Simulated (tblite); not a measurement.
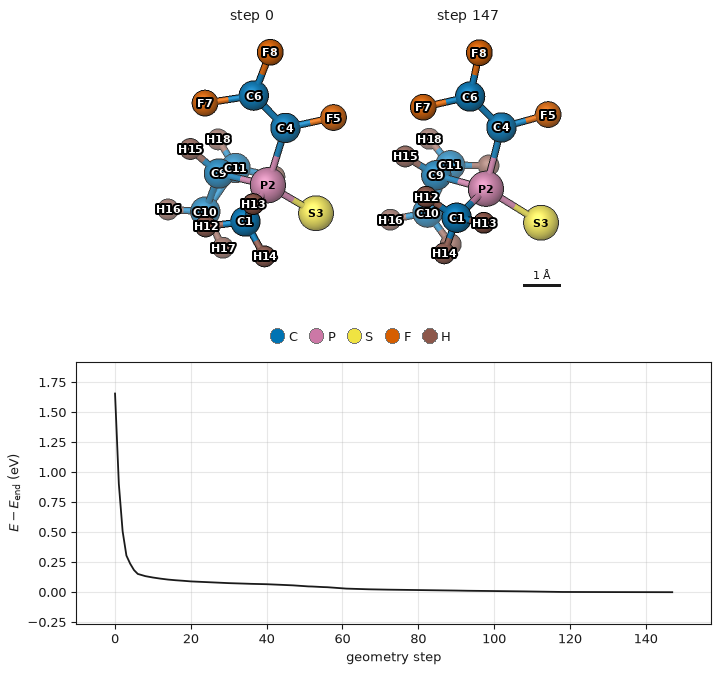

First and last geometry of a relaxation of C$_{6}$H$_{8}$F$_{3}$PS, with the history of the run. A ball-and-stick model, seen from a free direction.

These are results of GFN2-xTB geometry optimisation, gas phase in tblite, not measurements. 

**Read the history and describe the run.**

It converged. The largest move after the best rigid fit is that of an H atom, 1.04 Å. Largest moves by element: H 1.04 Å, S 0.36 Å, F 0.27 Å, C 0.19 Å, P 0.12 Å. Among the contacts that change: P–S 1.734 → 1.927 Å, C–P 1.794 → 1.862 Å, C–F 1.384 → 1.320 Å, C–P 1.797 → 1.836 Å. Bond angles that change, for instance: C–C–H 110.5° → 119.3°, C–C–F 119.5° → 127.3°, F–C–F 117.6° → 110.6°. Among other motions, torsion angles change about C–P by about 55°. After 147 geometry steps the energy has fallen by 1.656 eV.

```csv
step,"E − E(0), eV"
0,0.0000
1,-0.7529
2,-1.1481
3,-1.3509
4,-1.4191
5,-1.4718
6,-1.5041
7,-1.5131
8,-1.5225
9,-1.5285
10,-1.5340
17,-1.5589
24,-1.5728
32,-1.5823
39,-1.5888
46,-1.5977
53,-1.6108
60,-1.6237
68,-1.6330
75,-1.6366
82,-1.6395
89,-1.6419
97,-1.6459
104,-1.6479
111,-1.6510
118,-1.6544
125,-1.6551
133,-1.6556
140,-1.6559
147,-1.6563
```
